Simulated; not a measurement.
# Photoemission of NH bridging a bond of graphene in every 18 sites, part 2 of 3

Aim: core-level components, unfolded bands and work function of NH bridging a bond of graphene in every 18 sites.

DFT, PBE, plane-wave PAW, default files, scalar-relativistic.

So far: The starting structure; Bands, DOS and potential.

In doubt: the core-hole state may not be the lowest (step 3), which bears on core levels.

### 2. Bands, DOS and potential (continued)

The DOS has structure finer than the step of the table below, so its rows give means over 2 eV, whole bins alone (the curve runs from -22.9 to 6.08 eV). Peaks (eV: height): total -7.2: 8.79, -6.5: 8.98, 5.4: 9.63, 6.0: 10.7; C 2p -7.2: 7.66, -6.5: 8.22, -4.9: 6.18, -3.0: 5.06; C 2s -21.0: 2.91, -18.9: 4.94, -17.5: 4.08, -15.1: 2.52; N 2p -6.1: 0.578, -3.6: 0.584, -2.3: 1.14, -1.1: 0.535; N 2s -21.0: 1.67, -14.9: 0.227, -13.6: 0.253.

The DOS by E, zero at the top of the filled bands on the mesh; means over each step; values in states/eV/cell:

| E (eV) | total | C 2p | C 2s | N 2p | N 2s | H 1s |
| --- | --- | --- | --- | --- | --- | --- |
| -20 | 0.771 | 0.145 | 0.405 | 0.0386 | 0.147 | 0.0255 |
| -18 | 2.85 | 0.743 | 1.99 | 0.00898 | 0.0462 | 0.00683 |
| -16 | 3.04 | 1.25 | 1.67 | 0.0136 | 0.0532 | 0.0115 |
| -14 | 2.99 | 1.40 | 1.38 | 0.0404 | 0.0951 | 0.0370 |
| -12 | 3.37 | 2.07 | 1.02 | 0.109 | 0.0737 | 0.0600 |
| -10 | 3.56 | 2.57 | 0.687 | 0.176 | 0.0251 | 0.0606 |
| -8 | 5.07 | 4.20 | 0.499 | 0.242 | 0.0151 | 0.0539 |
| -6 | 7.56 | 6.83 | 0.239 | 0.357 | 0.0221 | 0.0321 |
| -4 | 5.27 | 4.74 | 0.0651 | 0.350 | 0.0561 | 0.0299 |
| -2 | 3.64 | 2.95 | 0.0180 | 0.567 | 0.0809 | 0.00869 |
| 0 | 1.01 | 0.914 | 0.00672 | 0.0655 | 0.00367 | 0.00234 |
| 2 | 2.56 | 2.36 | 0.0123 | 0.0822 | 0.00956 | 0.00682 |
| 4 | 5.19 | 1.96 | 0.0232 | 0.137 | 0.0553 | 0.192 |

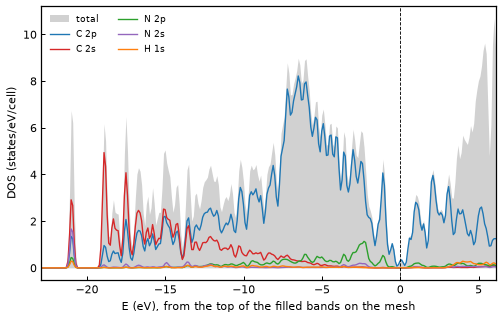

DOS against E.

Sums over each group's atoms; a table of it gives point samples, which can step over narrow peaks. DOS of the group against E, zero at the top of the filled bands on the mesh; 7 of 9 lines; values in states/eV:

| E (eV) | next shell: C 2p | far: C 2p | centre: C 2p | centre: N 2p | next shell: C 2s | far: C 2s | centre: C 2s |
| --- | --- | --- | --- | --- | --- | --- | --- |
| -20 | 0 | 0 | 0 | 0 | 0 | 0 | 0 |
| -18 | 0.263 | 0.151 | 0.114 | 0.00340 | 0.699 | 0.492 | 0.117 |
| -16 | 0.574 | 0.346 | 0.238 | 0.00820 | 0.886 | 0.407 | 0.242 |
| -14 | 0.403 | 0.216 | 0.176 | 0.0166 | 0.450 | 0.226 | 0.184 |
| -12 | 1.17 | 0.599 | 0.611 | 0.157 | 0.574 | 0.340 | 0.336 |
| -10 | 1.25 | 0.679 | 0.657 | 0.185 | 0.287 | 0.164 | 0.135 |
| -8 | 1.83 | 1.17 | 0.717 | 0.243 | 0.237 | 0.136 | 0.114 |
| -6 | 3.77 | 2.06 | 1.83 | 0.521 | 0.125 | 0.0743 | 0.0609 |
| -4 | 2.70 | 1.41 | 0.873 | 0.246 | 0.0325 | 0.0147 | 0.0153 |
| -2 | 1.05 | 0.655 | 0.446 | 0.465 | 0.00592 | 0.00208 | 0.00453 |
| 0 | 0.159 | 0.0409 | 0.0382 | 3.3e-4 | 1.4e-4 | 4.0e-5 | 8.6e-5 |
| 2 | 1.52 | 1.32 | 0.452 | 0.0582 | 0.00374 | 0.00142 | 0.00329 |
| 4 | 1.29 | 0.618 | 0.360 | 0.172 | 0.00669 | 0.00246 | 0.00907 |

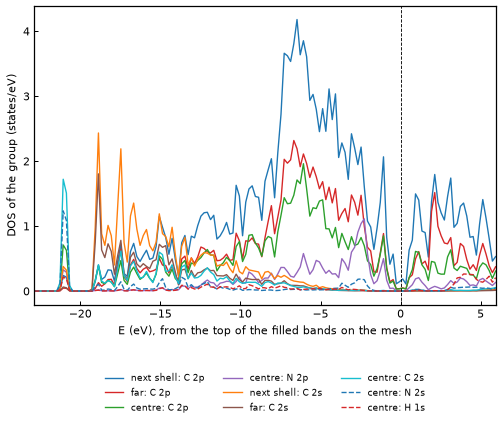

DOS of the group, plotted against E.

Simulated valence spectra by photon energy, shown to 13 eV, since a deeper line would dwarf them at some energies; the 100 % can be that line's tail at the edge; this run's widths, added to any smearing of the DOS itself: Gaussian 0.45 eV, Lorentzian 0.2 eV. Intensity against binding energy, zero at the top of the filled bands on the mesh; values in % of the maximum within 13 eV:

| binding energy (eV) | 21.2 eV | 150 eV | 1253.6 eV | 1486.7 eV | 8047.8 eV |
| --- | --- | --- | --- | --- | --- |
| -1 | 0.856 | 0.969 | 0.542 | 0.513 | 0.369 |
| 0 | 3.71 | 3.62 | 1.46 | 1.33 | 0.683 |
| 1 | 32.3 | 31.6 | 10.7 | 9.50 | 3.32 |
| 2 | 38.9 | 44.3 | 22.7 | 21.3 | 14.6 |
| 3 | 62.2 | 67.4 | 34.3 | 32.2 | 22.1 |
| 4 | 64.9 | 63.8 | 28.7 | 26.6 | 16.0 |
| 5 | 77.5 | 76.2 | 32.8 | 30.1 | 16.8 |
| 6 | 97.1 | 96.9 | 45.2 | 42.0 | 25.6 |
| 7 | 91.5 | 95.5 | 53.9 | 51.1 | 36.7 |
| 8 | 53.5 | 65.2 | 49.2 | 47.7 | 40.0 |
| 9 | 42.2 | 58.2 | 52.3 | 51.2 | 46.0 |
| 10 | 36.5 | 56.9 | 57.4 | 56.7 | 52.8 |
| 11 | - | 56.2 | 68.8 | 68.6 | 67.1 |
| 12 | - | 73.8 | 98.1 | 98.1 | 98.0 |

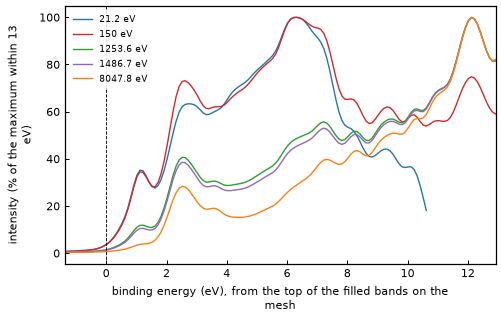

Intensity against binding energy.

Maxima picked by a test of local sharpness, so broad peaks and shoulders can be missing; peaks within 0.45 eV of a curve's cut are left out. Valence peaks, by row, the first 40 of 57 rows:

| photon energy (eV) | binding energy (eV) | height (% of the maximum within 13 eV) | main shell | its share (%) |
| --- | --- | --- | --- | --- |
| 21.2 | 10.09 | 36.71 | C 2p | 87.91 |
| 21.2 | 9.293 | 44.21 | C 2p | 87.44 |
| 21.2 | 6.293 | 100 | C 2p | 93.28 |
| 21.2 | 2.743 | 63.34 | C 2p | 80.83 |
| 21.2 | 1.143 | 35.43 | C 2p | 86.5 |
| 150 | 20.99 | 88.57 | C 2s | 48.34 |
| 150 | 18.84 | 88.55 | C 2s | 89.64 |
| 150 | 17.49 | 88.76 | C 2s | 81.76 |
| 150 | 16.69 | 80.97 | C 2s | 78.69 |
| 150 | 14.94 | 92.14 | C 2s | 72.7 |
| 150 | 13.49 | 66.89 | C 2s | 61.84 |
| 150 | 12.14 | 74.8 | C 2s | 54.08 |
| 150 | 10.19 | 58.75 | C 2p | 48.48 |
| 150 | 9.343 | 62.01 | C 2p | 53.27 |
| 150 | 6.293 | 100 | C 2p | 79.04 |
| 150 | 2.593 | 73.19 | C 2p | 57.32 |
| 150 | 1.143 | 34.74 | C 2p | 74.74 |
| 1254 | 20.99 | 164.2 | N 2s | 49.51 |
| 1254 | 18.84 | 165.1 | C 2s | 94.72 |
| 1254 | 17.49 | 154.6 | C 2s | 91.87 |
| 1254 | 16.69 | 136.8 | C 2s | 91 |
| 1254 | 14.94 | 149.7 | C 2s | 87.15 |
| 1254 | 13.54 | 102.6 | C 2s | 78.35 |
| 1254 | 12.14 | 100 | C 2s | 78.58 |
| 1254 | 10.29 | 61.24 | C 2s | 78.9 |
| 1254 | 9.443 | 56.92 | C 2s | 75.46 |
| 1254 | 8.243 | 51.77 | C 2s | 70.48 |
| 1254 | 7.193 | 55.68 | C 2s | 53.92 |
| 1254 | 3.593 | 30.6 | C 2p | 42.8 |
| 1254 | 2.543 | 40.75 | N 2s | 46.35 |
| 1254 | 1.193 | 11.92 | C 2p | 62.88 |
| 1487 | 20.99 | 166.4 | N 2s | 49.99 |
| 1487 | 18.84 | 166.9 | C 2s | 94.83 |
| 1487 | 17.49 | 155.9 | C 2s | 92.13 |
| 1487 | 16.69 | 137.8 | C 2s | 91.33 |
| 1487 | 14.94 | 150.7 | C 2s | 87.55 |
| 1487 | 13.54 | 103.2 | C 2s | 78.79 |
| 1487 | 12.14 | 100 | C 2s | 79.44 |
| 1487 | 10.29 | 60.58 | C 2s | 80.64 |
| 1487 | 9.443 | 55.92 | C 2s | 77.67 |

From the Fermi level. The planar mean, electrostatic potential by z:

| z (Å) | planar mean, electrostatic potential (eV) |
| --- | --- |
| 0 | 4.28 |
| 1 | 4.25 |
| 2 | 4.25 |
| 3 | 4.25 |
| 4 | 4.25 |
| 5 | 4.18 |
| 6 | 1.91 |
| 7 | -26.5 |
| 8 | 0.708 |
| 9 | 2.62 |
| 10 | 4.27 |
| 11 | 4.32 |
| 12 | 4.32 |
| 13 | 4.32 |
| 14 | 4.32 |
| 15 | 4.32 |
| 16 | 4.29 |

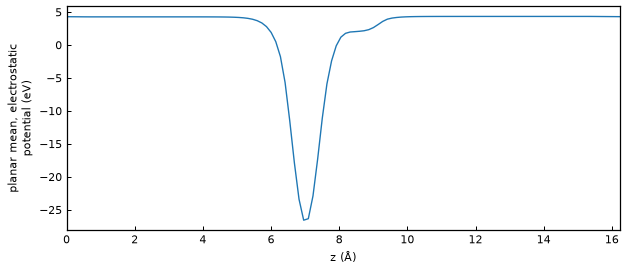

Planar mean, electrostatic potential against z.

The intensity has structure finer than the step of the table below, so its rows give means over 2 eV, whole bins alone (the curve runs from -22.9 to 1.38 eV). Peaks (eV: height): N K -6.0: 49.2, -5.2: 44.0, -2.4: 99.5, -1.1: 39.7; N K, E along x -6.0: 90.5, -5.2: 75.2, -3.0: 68.9, -1.1: 68.3; N K, E along y -3.6: 81.9, -2.4: 147; N K, E along z -21.0: 74.7, -9.4: 41.0, -2.3: 93.7; C K -15.0: 25.3, -6.5: 99.9, -1.1: 40.5.

Shapes are the site's partial DOS without matrix elements, which overweights lines from ligand s bands. Table of intensity by emission energy less the core level's binding energy, zero at the top of the filled bands on the mesh; means over each step; 7 of 8 lines; values in % of the unpolarised maximum:

| emission energy less the core level's binding energy (eV) | N K | N K, E along x | N K, E along y | N K, E along z | C K | C K, E along x | C K, E along y |
| --- | --- | --- | --- | --- | --- | --- | --- |
| -20 | 3.78 | 0.390 | 0.954 | 10.0 | 2.12 | 2.97 | 2.19 |
| -18 | 0.995 | 1.03 | 1.12 | 0.837 | 9.66 | 14.1 | 13.7 |
| -16 | 1.51 | 2.05 | 2.08 | 0.400 | 15.9 | 23.3 | 23.0 |
| -14 | 4.24 | 3.85 | 5.02 | 3.85 | 18.3 | 25.5 | 26.8 |
| -12 | 11.2 | 7.22 | 10.2 | 16.3 | 26.8 | 39.0 | 39.6 |
| -10 | 17.7 | 10.5 | 15.4 | 27.3 | 33.3 | 48.6 | 48.9 |
| -8 | 24.8 | 22.5 | 22.8 | 29.1 | 54.4 | 67.0 | 68.3 |
| -6 | 36.2 | 56.8 | 33.2 | 18.7 | 87.5 | 84.3 | 84.8 |
| -4 | 36.8 | 45.5 | 52.6 | 12.2 | 61.0 | 44.1 | 44.6 |
| -2 | 55.5 | 45.9 | 76.5 | 44.2 | 37.5 | 6.36 | 5.74 |
| 0 | 4.74 | 7.81 | 3.93 | 2.48 | 6.21 | 0.676 | 0.484 |

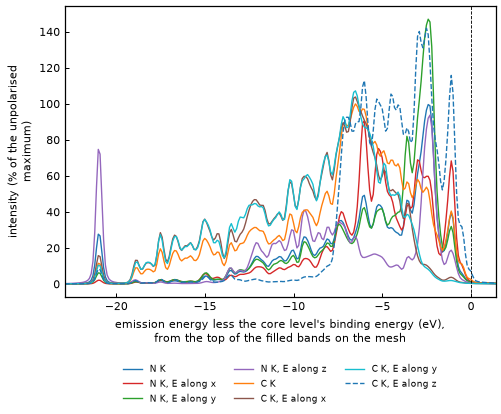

Intensity, plotted against emission energy less the core level's binding energy.

The spectra weight each projected shell by its atomic cross section (Dirac–Hartree–Slater) and angular factor, for unpolarised light with the analyser at 45° from the beam. Broadening, on top of any smearing of the DOS itself: a Gaussian of 0.45 eV and a Lorentzian of 0.2 eV plus 0 times the binding energy (full widths), Fermi edge at 300 K. Each atom is damped by exp[−depth/(λ cos θ)], θ = 0° from the normal, λ from the universal curve. Curves are cut 10 eV under the photon energy, above any shell that the free atom's threshold puts out of reach, or at the lower edge of the window: 10.7 eV at 21.2 eV, 22.9 eV at 150 eV, 22.9 eV at 1253.6 eV, 22.9 eV at 1486.7 eV and 22.9 eV at 8047.8 eV. Dipole terms alone, which is rough above 3 keV; no background, satellites or final-state effects.

How the area divides among the shells (%):

| shell | 21.2 eV | 150 eV | 1253.6 eV | 1486.7 eV | 8047.8 eV |
| --- | --- | --- | --- | --- | --- |
| C 2s | 1.1 | 42.0 | 73.9 | 75.3 | 82.3 |
| C 2p | 89.6 | 44.3 | 11.6 | 10.1 | 2.2 |
| N 2s | 0.0 | 5.7 | 12.2 | 12.5 | 15.1 |
| N 2p | 8.8 | 7.8 | 2.3 | 2.1 | 0.5 |

Cross sections used, in Mb an electron:

| shell | 21.2 eV | 150 eV | 1253.6 eV | 1486.7 eV | 8047.8 eV |
| --- | --- | --- | --- | --- | --- |
| C 2s | 0.58 | 0.084 | 5.0e-4 | 3.1e-4 | 2.0e-6 |
| C 2p | 2.7 | 0.024 | 1.9e-5 | 9.8e-6 | 1.2e-8 |
| N 2s | - | 0.12 | 9.1e-4 | 5.8e-4 | 4.1e-6 |
| N 2p | 3.1 | 0.053 | 5.1e-5 | 2.8e-5 | 3.6e-8 |

States with weight above 0.08 nearest the zero at K of the zone, within the window kept, -9.9 to 3.9 eV (levels that the program groups as degenerate share a row):

| E (eV) | weight, total | spin |
| --- | --- | --- |
| -2.76 | 0.11 | down |
| -2.76 | 0.11 | up |
| -0.86 | 0.29 | down |
| -0.86 | 0.29 | up |
| 0.00 | 0.47 | down |
| 0.00 | 0.47 | up |
| 0.11 | 0.48 | down |
| 0.11 | 0.48 | up |
| 1.24 | 0.35 | down |
| 1.24 | 0.35 | up |

The largest force component on a free atom is 0.011 eV/Å, so the atoms are at rest for these settings too. The starting moments died away, so the state found is non-magnetic.

### 3. Core holes

XPS shifts tell sites apart. Each chosen atom gets a core hole in a self-consistent pass of its own.

Contents of input.yaml:

```yaml
crystal:
  lattice:
    - [7.401, 0.0, 0.0]
    - [-3.7005, 6.4094540134, 0.0]
    - [0.0, 0.0, 16.3694551925]
  atoms:
    - { symbol: H, position: [0.3325389563, 0.9490243852, 0.5515305677], spin: 0.3 }
    - { symbol: N_h, position: [0.3325189151, 0.8210741235, 0.5271208387], spin: 0.3 }
    - { symbol: C_h, position: [0.8879759586, 0.438120351, 0.4237157303] }
    - { symbol: C, position: [0.1076690215, 0.8856305137, 0.4302319451], spin: 0.3 }
    - { symbol: C, position: [0.5561712266, 0.4397720158, 0.4251922131] }
    - { symbol: C, position: [0.557348426, 0.1104667635, 0.4302160268], spin: 0.3 }
    - { symbol: C, position: [0.4454059754, 0.5518042509, 0.42859246], spin: 0.3 }
    - { symbol: C_h, position: [0.1070341892, 0.5443606104, 0.4303264982], spin: 0.3 }
    - { symbol: C, position: [0.2196124913, 0.4389111382, 0.4285936669] }
    - { symbol: C, position: [0.2197405131, 0.1041290272, 0.4282669381] }
    - { symbol: C, position: [0.1088455645, 0.2161139373, 0.4251951531] }
    - { symbol: C, position: [0.2132043446, 0.7679952548, 0.4491298884], spin: 0.3 }
    - { symbol: C, position: [0.7765397553, 0.5498523867, 0.424396654] }
    - { symbol: C, position: [0.7769701199, 0.2171882538, 0.4237721479], spin: 0.3 }
    - { symbol: C, position: [0.8880569059, 0.7727304201, 0.4237781602] }
    - { symbol: C_h, position: [0.5579836071, 0.769834636, 0.4302987172], spin: 0.3 }
    - { symbol: C_h, position: [0.4518231389, 0.8872980966, 0.4491084031], spin: 0.3 }
    - { symbol: C, position: [0.4452727952, 0.2168943067, 0.4282684848], spin: 0.3 }
    - { symbol: C, position: [0.7770487462, 0.8826602249, 0.423701177], spin: 0.3 }
    - { symbol: C, position: [0.8884802866, 0.1058276127, 0.4243890843] }
magnetization:
  spin_polarized: true
kpoints:
  mp_grid: { grid: [6, 6, 1] }
scf:
  occupations: { method: fermi_dirac, width: 0.03 }
  n_extra_bands: 16
hamiltonian:
  xc: pbe
  pseudopotentials: { kind: paw }
output:
  forces: true
  write_potential: true
  volumetric_format: []
  core_levels: { shells: { C_h: "1s", N_h: "1s" }, counted_from: conduction_bottom }
efield:
  axis: 3
  dipole_correction: true
```

Launch:

```
$ dft run input.yaml --threads 8 --pin off --max-ram 12288MiB --backend cpu --events-out ev --progress --plain --runs-dir out
```

Numbers of over 12 decimals in the logs are rounded to 6 here.

Output:

```text
[...]
Crystal: 20 atoms, lattice volume = 776.508 Å³
Basis set: ecut = 420 eV, 15175 PW (Γ), exchange–correlation on 100×100×240 points (8 copies of the dense FFT grid, shifted against one another)
Bands: 55, of which v1, the nominal top of the filled ones, is band 39 counted from 1 (38 counted from 0)
Symmetry: 1 space group operations
k-points: 20 of 36 (time reversal used)
[...]
Starting moments: Σ|m| = 3.6 μB on 12 of 20 sites
[...]
SCF iter   1: F=—  HF=-4924.424278 eV  |F-HF|=—  |Δ(HF+E_count)|=         —  Δρ=3.49e-2 (↑2.82e-2 ↓3.49e-2)  dr2=2.66e1  dr2_m=4.77e-1  M=0.046 μB ∫|m|=0.456 μB  β_m=0.30  ethr=3.10e-3  p=0.000 e·Å  D=1.86e-9 V/Å  ΔV_dip=-0.00 eV  dr2_dipole=1.43e-3  V_vac-E_F(+/−)=8.24/8.24 eV  ⟨swp⟩=15.5  Hψ=15179  notcnv=0  defer=91
[...]
SCF iter  20: F=-4914.326051 eV  HF=-4914.326051 eV  |F-HF|=8.19e-12  |Δ(HF+E_count)|=  2.55e-11  Δρ=7.97e-8 (↑6.53e-8 ↓7.97e-8)  dr2=4.62e-11  dr2_m=3.11e-11  M=0.000 μB ∫|m|=0.000 μB  ethr=1.00e-12  p=-0.017 e·Å  D=-4.02e-3 V/Å  ΔV_dip=0.07 eV  dr2_dipole=2.20e-12  V_vac-E_F(+/−)=4.32/4.25 eV  ⟨swp⟩=5.4  Hψ=11755  notcnv=0
SCF 1 converged in 20 iterations: F = -4914.326051 eV  dr2 = 4.62e-11
[...]
── core hole 1/5: 1s of N_h 1 ──
── 1s of N_h 1: 397.934 eV over the cell without the hole, in 11 iterations ──
── core hole 2/5: 1s of C_h 2 ──
── 1s of C_h 2: 283.750 eV over the cell without the hole, in 13 iterations ──
── core hole 3/5: 1s of C_h 7 ──
── 1s of C_h 7: 283.390 eV over the cell without the hole, in 13 iterations ──
── core hole 4/5: 1s of C_h 15 ──
── 1s of C_h 15: 283.390 eV over the cell without the hole, in 13 iterations ──
── core hole 5/5: 1s of C_h 16 ──
── 1s of C_h 16: 285.125 eV over the cell without the hole, in 12 iterations ──
SCF converged after 20 iterations
Magnetization: 0.0000 μB (39.0000 up, 39.0000 down)
Absolute magnetization: 0.0000 μB (∫|ρ↑−ρ↓|, with the PAW one-centre terms)
[...]
Per-site moments (μB) at R_I (Å): [(1.4350760467380773e-7, 0.423943), (-2.6662614857993154e-7, 0.423943), (-2.0769365700620397e-7, 0.580972), (7.870378295328283e-8, 0.577905), (-8.768437899619674e-7, 0.582657), (-3.646235433888651e-7, 0.577914), (8.127067667351713e-7, 0.576668), (3.0771561954467427e-9, 0.576665), (1.1416620939047233e-8, 0.576665), (-4.330183808217081e-8, 0.577905), (-4.568123844351786e-7, 0.582649),  [...]
Free energy (F): -4914.326051 eV
[...]
Internal energy: -4914.324761 eV  (E = F + TS)
E sigma→0 (E₀):  -4914.325406 eV
Entropy (-TS):   -0.001290 eV (-0.065 meV/atom)
Fermi energy:    -1.821199 eV
Dipole field:    D = -0.004016 V/Å  (p = -0.017232 e·Å, saw-weighted, corrected)
Work function:   Φ+ = 4.3207 eV   Φ− = 4.2550 eV
[...]
--- Forces (eV/Å), atoms counted from 1 ---
  atom   1  H      -0.00264696     0.00504867     0.00133145
  atom   2  N_h     0.00921622    -0.01066535     0.00118084
  atom   3  C_h     0.00212248     0.00545103     0.00469634
  atom   4  C      -0.00387987    -0.00468834    -0.00069072
  atom   5  C       0.00402918     0.00247917     0.00678134
  atom   6  C       0.00612980     0.00215305     0.00056080
  atom   7  C      -0.00126574     0.00962954    -0.00160731
  atom   8  C_h     0.00494380    -0.00470996    -0.00546889
  atom   9  C      -0.00710615     0.00578887     0.00089721
  atom  10  C      -0.00380706    -0.00075915    -0.00233047
  atom  11  C      -0.00318717    -0.00249216     0.00535961
  atom  12  C      -0.00105210     0.00120579     0.00012046
  atom  13  C      -0.00061673     0.00556758    -0.00517540
  atom  14  C       0.00027283    -0.00710895    -0.00112790
  atom  15  C       0.00331099    -0.00520594    -0.00135587
  atom  16  C_h     0.00240131    -0.00667285    -0.00237052
  atom  17  C_h    -0.00348621     0.00114074     0.00369325
  atom  18  C       0.00384267     0.00257283    -0.00425267
  atom  19  C      -0.00552805    -0.00090732     0.00480620
  atom  20  C      -0.00369339     0.00217331    -0.00506297
  max |Σ_I F_I| component: 1.52e-5 eV/Å
--- Band table (eV; the first three rows and the last of 40) ---
  k-point 0 ↑: bands = [... 35 lower, -4.9226, -4.6350, -2.7432, -1.8781, -1.7643, -0.6371, 1.3609, 1.5434, ... 12 higher]
  k-point 1 ↑: bands = [... 35 lower, -4.9203, -4.5076, -3.0821, -2.3593, -1.3099, -0.3674, 1.3236, 1.5673, ... 12 higher]
  k-point 2 ↑: bands = [... 35 lower, -4.7591, -4.3704, -3.6814, -2.9658, -0.7918, 0.1198, 0.8042, 1.0589, ... 12 higher]
  k-point 19 ↓: bands = [... 35 lower, -4.4468, -4.2717, -4.0756, -3.3497, -0.4330, 0.1775, 0.6582, 0.6845, ... 12 higher]
--- Core levels from the conduction bottom, as differences alone (as output.core_levels.counted_from types it; a hole's nearest image at 7.4 Å) ---
  atom         alike  shell      binding/eV   shift/eV difference/eV images/eV   SCF
  N_h 1            1     1s               –     +0.000       397.934         –    11
  C_h 2            1     1s               –     +0.000       283.750         –    13
  C_h 7            1     1s               –     -0.360       283.390         –    13
  C_h 15           1     1s               –     -0.360       283.390         –    13
  C_h 16           1     1s               –     +1.375       285.125         –    12
  the dataset of N_h with a 1s hole: scattering error 0.002 eV (0.002 eV in the local channel); free atom: scalar-relativistic, large and small components
  the dataset of C_h with a 1s hole: scattering error 0.003 eV (0.001 eV in the local channel); free atom: scalar-relativistic, large and small components
  N_h 1 1s: seeded_moment_not_kept, stability_check_not_made
  C_h 2 1s: seeded_moment_not_kept, stability_check_not_made
  C_h 7 1s: stability_check_not_made
  C_h 15 1s: stability_check_not_made
  C_h 16 1s: seeded_moment_not_kept, stability_check_not_made
```

It took 8.9 min on 8 threads of Arm Neoverse N1, shared host; peak memory 2.9 GiB.

(Part 2 of 3 ends here.)

[Logs are printed without paths, hosts, clocks, repeated set-up lines and the standing remarks that a program may print on its own settings, such as how far it seeks lower states.]

[Hosts, paths, dates, database ids (printed as entryN), source tags and the programs' standing remarks are cut or masked in the printed files.]

[Maps of the electrostatic potential energy from the program leave out the sawtooth potential of an applied field or a dipole correction, so their vacuum need not be flat; work functions include it.]
